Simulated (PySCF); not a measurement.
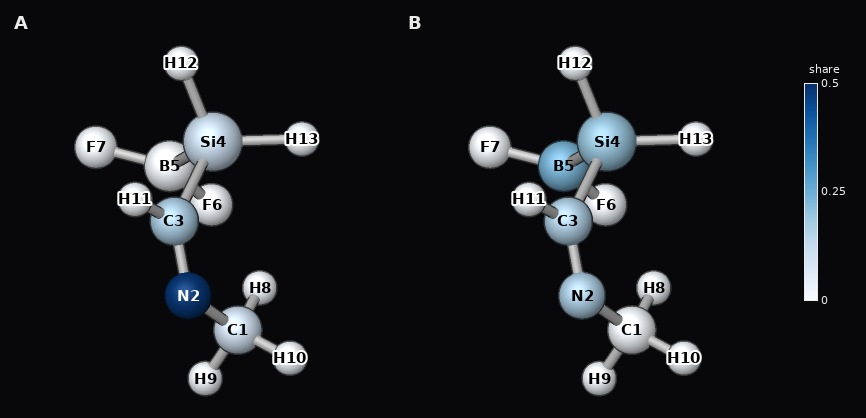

Each panel colours the atoms by their Löwdin share in one orbital (up to four of the largest shares; other atoms are shown as zero). The geometry was computed by an optimisation with PBE0-D3(BJ)/def2-SVP. No frequency run is at hand to confirm it as a minimum. Level of theory: CAM-B3LYP/def2-SVPD in acetone (IEF-PCM) (PySCF 2.14.0).

The panels show the HOMO, LUMO, in some order. Which is which?

A: HOMO, −8.47 eV; N2 0.49, C3 0.16, Si4 0.11, C1 0.09
B: LUMO, −0.21 eV; B5 0.23, Si4 0.19, N2 0.16, C3 0.16

Time and hardware: the TDDFT CAM-B3LYP/def2-SVPD run behind this (13 atoms in its input) took 29 s of wall time on one thread of Arm Neoverse V2, with a peak memory of 1 GiB. The host was shared with other jobs, which can slow a run.
